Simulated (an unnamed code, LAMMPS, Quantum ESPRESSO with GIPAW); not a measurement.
# P4Si3Ca2Na4O20: from melt to NMR spectrum

Aim: build a small model, relax it by DFT, and compute the NMR parameters of every atom, sorted by its surroundings. The system is a phosphosilicate glass of 33 atoms, P4Si3Ca2Na4O20. Measured values for like units in real glasses exist for 29Si in Q2 and 29Si in Q3; they stand at the end.

Report form: the programs' logs are mostly left out.

## (1) A classical quench

A disordered network takes many picoseconds of dynamics to form, which is cheap only with a classical potential.

3 SiO2, 2 P2O5, 2 CaO and 2 Na2O are placed at random in a cube, melted at 3000 K and cooled at 20 K/ps under a pair potential with partial charges, then annealed from 600 K and put through a short minimisation. The parameters are a working set for making starting structures, not a validated force field for this composition.

The input, glass.data:

```
glass

33 atoms
5 atom types

0 7.6688 xlo xhi
0 7.6688 ylo yhi
0 7.6688 zlo zhi

Masses

1 30.974 # P
2 28.085 # Si
3 40.078 # Ca
4 22.990 # Na
5 15.999 # O

Atoms # charge

1 1 3.0000 2.5485 5.7110 7.4612
2 1 3.0000 7.5021 2.3582 5.7577
3 1 3.0000 4.2665 2.9789 1.5472
4 1 3.0000 0.8964 5.0631 7.2188
5 2 2.4000 0.7918 7.6490 0.3176
6 2 2.4000 6.6535 2.6690 1.8095
7 2 2.4000 3.9257 6.6224 2.9198
8 3 1.2000 6.5822 0.9797 7.5844
9 3 1.2000 6.2137 4.0610 4.3426
10 4 0.6000 5.9356 3.2811 7.2762
11 4 0.6000 4.2063 4.3891 5.7429
12 4 0.6000 1.5066 0.0513 4.3931
13 4 0.6000 3.5033 0.8793 0.5834
14 5 -1.2000 2.1592 6.2348 2.3811
15 5 -1.2000 1.0143 4.7108 3.6757
16 5 -1.2000 4.9995 5.0328 3.2577
17 5 -1.2000 0.7316 3.2316 1.3544
18 5 -1.2000 4.3613 7.1412 6.6321
19 5 -1.2000 6.6244 0.7569 5.3554
20 5 -1.2000 5.2980 6.8294 1.3016
21 5 -1.2000 3.0850 2.5367 4.0354
22 5 -1.2000 4.6144 7.1991 4.7197
23 5 -1.2000 5.0042 1.0973 1.5630
24 5 -1.2000 2.0604 2.0071 5.6716
[... 6 lines left out ...]
31 5 -1.2000 6.0909 6.5763 6.5908
32 5 -1.2000 6.9990 4.9475 0.6878
33 5 -1.2000 2.3721 4.8536 5.4456
```

The input, in.glass:

```
units metal
atom_style charge
boundary p p p
read_data glass.data
pair_style hybrid/overlay coul/dsf 0.25 8.0 pedone 5.5
pair_coeff * * coul/dsf
pair_coeff 1 1 pedone 0 1 1 20 # P-P
pair_coeff 1 2 pedone 0 1 1 20 # P-Si
pair_coeff 1 3 pedone 0 1 1 20 # P-Ca
pair_coeff 1 4 pedone 0 1 1 20 # P-Na
pair_coeff 1 5 pedone 0.831326 2.585833 1.80079 1 # P-O
pair_coeff 2 2 pedone 0 1 1 20 # Si-Si
pair_coeff 2 3 pedone 0 1 1 20 # Si-Ca
pair_coeff 2 4 pedone 0 1 1 20 # Si-Na
pair_coeff 2 5 pedone 0.340554 2.0067 2.1 1 # Si-O
pair_coeff 3 3 pedone 0 1 1 20 # Ca-Ca
pair_coeff 3 4 pedone 0 1 1 20 # Ca-Na
pair_coeff 3 5 pedone 0.030211 2.241334 2.923245 5 # Ca-O
pair_coeff 4 4 pedone 0 1 1 20 # Na-Na
pair_coeff 4 5 pedone 0.023363 1.763867 3.006315 5 # Na-O
pair_coeff 5 5 pedone 0.042395 1.379316 3.618701 22 # O-O
neigh_modify every 1 delay 0 check yes one 4000
minimize 1e-6 1e-6 300 3000
reset_timestep 0
timestep 0.001
velocity all create 3000 6124 mom yes rot yes
thermo_style custom step temp pe press vol density
thermo 5000
fix 1 all nvt temp 3000 3000 0.1
run 20000
unfix 1
timestep 0.002
thermo 5625
dump 1 all custom 13500 quench.dump id type xs ys zs
dump_modify 1 sort id
fix 2 all nvt temp 3000 300 0.1
run 67500
unfix 2
undump 1
thermo 2500
fix 3 all npt temp 600 300 0.1 iso 1.0 1.0 1.0
run 15000
unfix 3
fix 4 all box/relax iso 0.0
minimize 1e-10 1e-8 2000 20000
write_dump all custom final.dump id type xs ys zs modify sort id
```

Command:

```sh
$ lmp -in in.glass -log none -nocite
```

## (2) Relaxing the model

NMR parameters follow bond lengths and angles closely, so the start is relaxed by DFT first. Cell and atoms are free.

This step: DFT, PBE, plane waves, PAW, scalar-relativistic, relaxation; PAW set soft_1 (unnamed code).

The input, input.yaml:

```yaml
crystal:
  lattice:
    - [7.6530718177, 0.0, 0.0]
    - [0.0, 7.6530718177, 0.0]
    - [0.0, 0.0, 7.6530718177]
  atoms:
    - { symbol: P, position: [0.708881, 0.819113, 0.871857] }
    - { symbol: P, position: [0.445507, 0.387335, 0.543603] }
    - { symbol: P, position: [0.945793, 0.878041, 0.201693] }
    - { symbol: P, position: [0.327469, 0.008118, 0.474551] }
    - { symbol: Si, position: [0.334484, 0.906579, 0.860459] }
    - { symbol: Si, position: [0.133923, 0.197406, 0.006415] }
    - { symbol: Si, position: [0.00755, 0.458767, 0.253298] }
    - { symbol: Ca, position: [0.889273, 0.147129, 0.585175] }
[... 21 atom lines left out ...]
    - { symbol: O, position: [0.400113, 0.535197, 0.42524] }
    - { symbol: O, position: [0.829778, 0.411586, 0.154893] }
    - { symbol: O, position: [0.018867, 0.693551, 0.243654] }
    - { symbol: O, position: [0.733655, 0.65847, 0.764759] }
  symmetry: { detect: false }
kpoints:
  mp_grid: { grid: [2, 2, 2] }
scf:
  occupations: { method: fermi_dirac, width: 0.05 }
hamiltonian:
  xc: pbe
  pseudopotentials: { kind: paw, paw: { folder: soft_1 } }
output:
  forces: true
  stress: true
relax:
  f_tol: 0.04
  max_steps: 100
  escape_saddle: false
  cell: { stress_tol: 0.4, fix: [] }
```

Command:

```sh
$ dft run input.yaml --threads 4 --pin off --max-ram 16384MiB --backend cpu --events-out ev --progress --plain --runs-dir out
```

Elapsed: 1.9 min, on 4 threads of Intel Xeon 6975P-C (Granite Rapids), shared host; peak memory 1.7 GiB; 7.1 min of CPU time.

The steps of the relaxation (22 of 29):

```csv
step,energy less that of the first step (eV),largest force component (eV/Å),pressure (GPa),volume (Å³)
1,0.0000,5.1642,5.48,448.24
2,-2.3010,2.5247,3.21,445.58
4,-4.3057,0.8545,0.12,452.72
5,-4.5998,0.5786,-0.27,460.73
6,-4.7704,0.5568,0.10,462.47
8,-4.8928,0.2939,-0.06,462.86
9,-4.9199,0.1887,-0.13,462.65
10,-4.9338,0.4735,0.06,460.76
12,-4.9964,0.2882,-0.26,460.33
13,-5.0281,0.5531,-0.49,458.53
14,-5.0835,0.3354,-0.13,455.80
16,-5.1836,0.3790,-0.10,458.52
17,-5.2132,0.9678,-0.43,460.20
18,-5.1911,0.6051,0.42,459.21
20,-5.2586,0.2429,0.19,459.77
21,-5.2628,0.0888,-0.01,461.46
22,-5.2643,0.0541,-0.02,461.42
24*,-5.4197,0.0320,0.49,461.57
25,-5.4355,0.1346,0.03,466.85
26,-5.4289,0.1523,-0.02,469.51
28,-5.4406,0.0338,-0.01,469.28
29*,-5.4602,0.0343,0.01,469.28
```

Relaxation steps marked * repeat the geometry before them on a plane-wave basis chosen anew for their cell, so energy and pressure can jump there. Other such steps can lie between the rows shown. Relaxation steps 18, 26 were tried and not accepted.

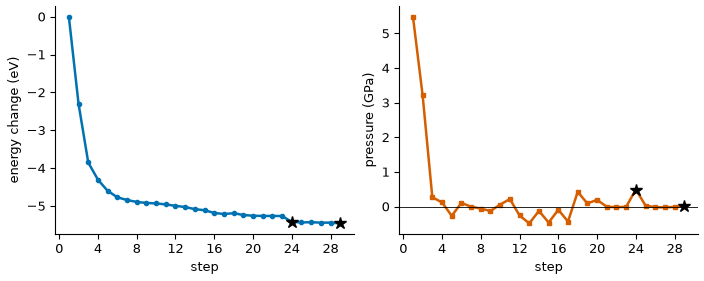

Energy and pressure along the relaxation. Stars mark steps on a basis chosen anew.

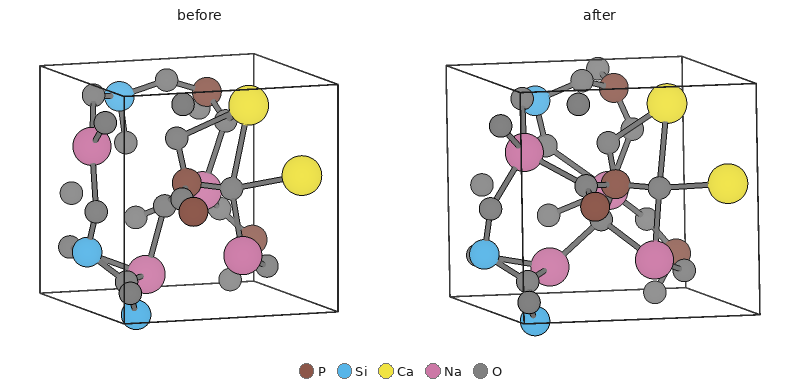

Before and after, at one scale. Bonds to atoms that aren't drawn are left out.

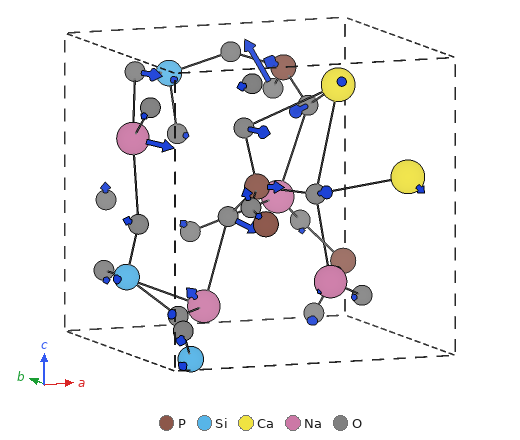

Displacements in the relaxation, scaled, measured against the changing cell; the longest in the cell stands for 1.67 Å. Bonds to atoms that aren't drawn are left out.

```csv
cell as run,before,after,change
a (Å),7.653,8.497,+11.0 %
b (Å),7.653,7.090,-7.4 %
c (Å),7.653,7.802,+1.9 %
α (°),90.00,90.83,+0.9 %
β (°),90.00,92.29,+2.5 %
γ (°),90.00,87.99,-2.2 %
volume (Å³/atom),13.58,14.22,+4.7 %
```

The atoms that moved most (Å, as changes of fractional coordinates times the final cell):

```csv
atom,dx,dy,dz,length
O20,-0.515,0.886,1.321,1.672
O33,0.110,1.467,-0.427,1.532
O27,0.932,0.460,-0.269,1.074
Na11,0.829,-0.461,-0.206,0.971
O30,0.727,-0.344,-0.403,0.900
O19,0.096,-0.856,0.175,0.879
O26,0.472,-0.651,-0.055,0.806
P1,-0.222,0.654,0.113,0.700
```

Final coordinates:

```xyz
33
Lattice="8.4939 0.1350 -0.1618 0.1350 7.0885 -0.0526 -0.1618 -0.0526 7.7999" Properties=species:S:1:pos:R:3 pbc="T T T"
P     5.7682    6.5099    6.7555
P     4.3283    2.6808    4.1101
P     7.8499    6.1338    1.1267
P     2.6422    0.2522    3.7683
Si    2.8329    6.2046    6.5203
Si    0.8763    1.2297   -0.1155
Si   -0.2135    3.0792    1.9360
Ca    7.6524    0.9094    4.1910
Ca    6.2766    2.9586    6.6827
Na    5.2005    5.5062    3.4738
Na    1.3447    3.3983    5.2411
Na    2.6295    4.3415    1.1905
Na    5.2178    1.4057    1.6857
O     1.2927    7.1224    3.6459
O     0.1597   -0.0450    0.7182
O    -0.1692    1.7047    6.4413
O     3.6232    6.9879    2.5169
O     6.8923    5.6288   -0.0644
O     5.5096    1.7051    4.0521
O     5.7618    7.9452    7.2118
O     4.3788    5.8675    7.1585
O    -0.1003    2.8007    3.4966
O     2.9206    1.7850    4.2494
O     2.1677    0.5717    7.1954
O     3.3312    6.4823    4.9464
O     1.8900    4.9840    6.8051
O     4.3942    3.5166    5.3857
O     7.0081    6.6706    2.2556
O     1.0709    2.3929    1.0418
O     4.1293    3.4814    2.8214
O     6.8926    2.9571    1.0343
O     0.2162    4.7624    1.6589
O     6.3067    6.1937    5.3847
```

## (3) Field gradients

Quadrupolar couplings follow from the ground-state density, with its shape near the nuclei restored by PAW, so they come from a single point.

This step: DFT, PBE, plane waves, PAW, scalar-relativistic, field gradients; PAW set soft_1, on the relaxed atoms.

The input, input.yaml:

```yaml
crystal:
  lattice:
    - [8.49392292, 0.13495719, -0.1618471]
    - [0.13495719, 7.08845907, -0.0526084]
    - [-0.1618471, -0.0526084, 7.79993514]
  atoms:
    - { symbol: P, position: [0.68149297, 0.91198292, 0.88638344] }
    - { symbol: P, position: [0.51395231, 0.37241188, 0.54011099] }
[... 25 atom lines left out ...]
    - { symbol: O, position: [0.81628206, 0.92782675, 0.31237169] }
    - { symbol: O, position: [0.12337577, 0.33625751, 0.13839134] }
    - { symbol: O, position: [0.48558823, 0.48466985, 0.37506553] }
    - { symbol: O, position: [0.80797101, 0.40290998, 0.15208118] }
    - { symbol: O, position: [0.01890162, 0.67310739, 0.21760834] }
    - { symbol: O, position: [0.74231366, 0.86492137, 0.71158883] }
  symmetry: { detect: false }
kpoints:
  mp_grid: { grid: [2, 2, 2] }
scf:
  occupations: { method: fixed }
hamiltonian:
  xc: pbe
  pseudopotentials: { kind: paw, frozen_core: stored, paw: { folder: soft_1 } }
output:
  forces: true
  stress: true
  efg: { quadrupole_moments_barn: { Ca: -0.0408, Na: 0.104, O: -0.02558 } }
  write_density: true
  write_potential: true
  elf: true
  volumetric_format: npy
```

It took 7.8 s on 4 threads; peak memory 1.6 GiB.

The largest coupling is 8.7 MHz, on O15 (bridging P-O-Si).

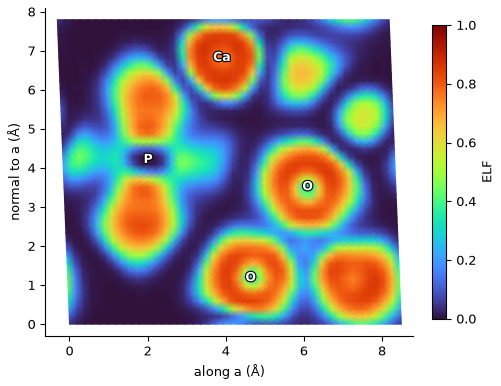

ELF in the ac plane at fractional y = 0.399, with atoms of P and Ca and O within 0.2 Å of it. It is the smooth field of the valence electrons, not physical close to the nuclei. The map starts off the cell's origin, so that atoms lie inside it.

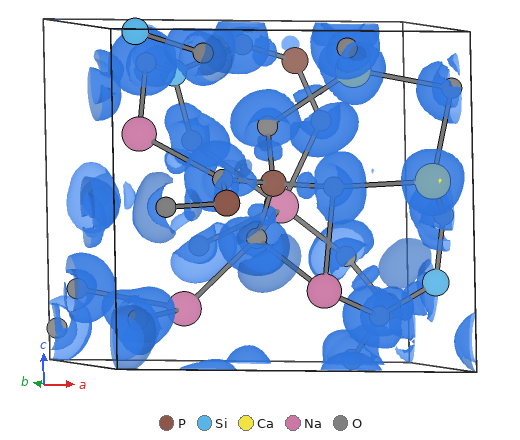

Surface of ELF = 0.8. Bonds to atoms that aren't drawn are left out.

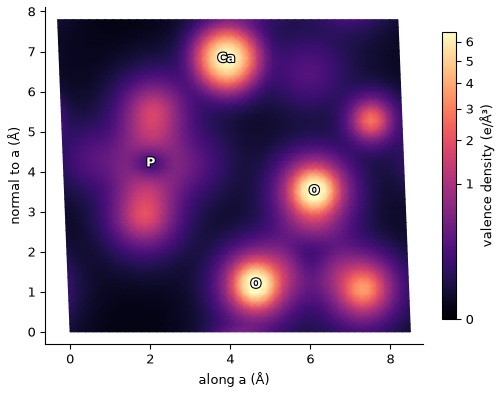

Valence density in the ac plane at fractional y = 0.399, with atoms of P and Ca and O within 0.2 Å of it. It is the smooth field of the valence electrons, not physical close to the nuclei. The map starts off the cell's origin, so that atoms lie inside it. The colour scale is stretched toward low values.

## (4) The SCF step for GIPAW

The magnetic response is built on the occupied wave functions of its own program, converged tightly since errors pass straight into the currents.

A patched development version of Quantum ESPRESSO. The PAW files were made with ld1.x from the pslibrary 1.0.0 recipes, with GIPAW reconstruction switched on.

The input, scf.in:

```
&control
  calculation = 'scf'
  prefix = 'x'
  outdir = './tmp/'
  pseudo_dir = './'
/
&system
  ibrav = 0
  nat = 33
  ntyp = 5
  ecutwfc = 70
  ecutrho = 420
  nbnd = 104
  nosym = .true.
/
&electrons
  conv_thr = 1.0d-09
  mixing_beta = 0.7
  electron_maxstep = 100
/
ATOMIC_SPECIES
  P 30.974 P.pbe-n-kjpaw_psl.1.0.0-gipaw.UPF
  Si 28.085 Si.pbe-n-kjpaw_psl.1.0.0-gipaw.UPF
  Ca 40.078 Ca.pbe-spn-kjpaw_psl.1.0.0-gipaw.UPF
  Na 22.990 Na.pbe-spn-kjpaw_psl.1.0.0-gipaw.UPF
  O 15.999 O.pbe-n-kjpaw_psl.1.0.0-gipaw.UPF
CELL_PARAMETERS angstrom
  8.49392292 0.13495719 -0.16184710
  0.13495719 7.08845907 -0.05260840
  -0.16184710 -0.05260840 7.79993514
ATOMIC_POSITIONS crystal
  P 0.68149297 0.91198292 0.88638344
  P 0.51395231 0.37241188 0.54011099
  P 0.91390946 0.84918324 0.16914646
  P 0.31987631 0.03312582 0.48998058
  Si 0.33578379 0.87521693 0.84881504
  Si 0.10021712 0.17148615 -0.01156622
  Si -0.02730587 0.43677593 0.25058993
  Ca 0.90971172 0.11511215 0.55696614
[... 21 atom lines left out ...]
  O 0.48558823 0.48466985 0.37506553
  O 0.80797101 0.40290998 0.15208118
  O 0.01890162 0.67310739 0.21760834
  O 0.74231366 0.86492137 0.71158883
K_POINTS automatic
  2 2 2 1 1 1
```

Command:

```sh
$ mpirun -np 4 pw.x -nk 2 -in scf.in > scf.out
```

## (5) Shieldings

Linear response to a magnetic field of long wavelength gives the induced current, and from it the shielding tensor of every atom at once.

The input, nmr.in:

```
&inputgipaw
  job = 'nmr'
  prefix = 'x'
  tmp_dir = './tmp/'
  restart_mode = 'from_scratch'
  verbosity = 'low'
  q_gipaw = 0.01
  spline_ps = .true.
  conv_threshold = 1.0d-12
  use_nmr_macroscopic_shape = .false.
  pawproj(1) = .true.
  pawproj(2) = .true.
  pawproj(3) = .true.
  pawproj(4) = .true.
  pawproj(5) = .true.
/
```

Command:

```sh
$ mpirun -np 4 gipaw.x -in nmr.in > nmr.out
```

This build of gipaw.x prints that it isn't audited and that its numbers are no references by themselves.

The f-sum rule, a check on cutoff and mesh, is missed by at most 0.013 electrons on its diagonal, or 3.9e-4 an atom.

(Continued in part 2 of 2.)

[Logs are printed without paths, hosts, clocks, repeated set-up lines and the standing remarks that a program may print on its own settings, such as how far it seeks lower states.]

[Hosts, paths, dates, database ids (printed as entryN), source tags and the programs' standing remarks are cut or masked in the printed files.]

[Where a shifted k mesh is named, it is that of the shielding runs; field gradients and relaxations by the unnamed code can have run on the unshifted mesh.]

[This study's Quantum ESPRESSO runs used a patched development version (8.0dev).]
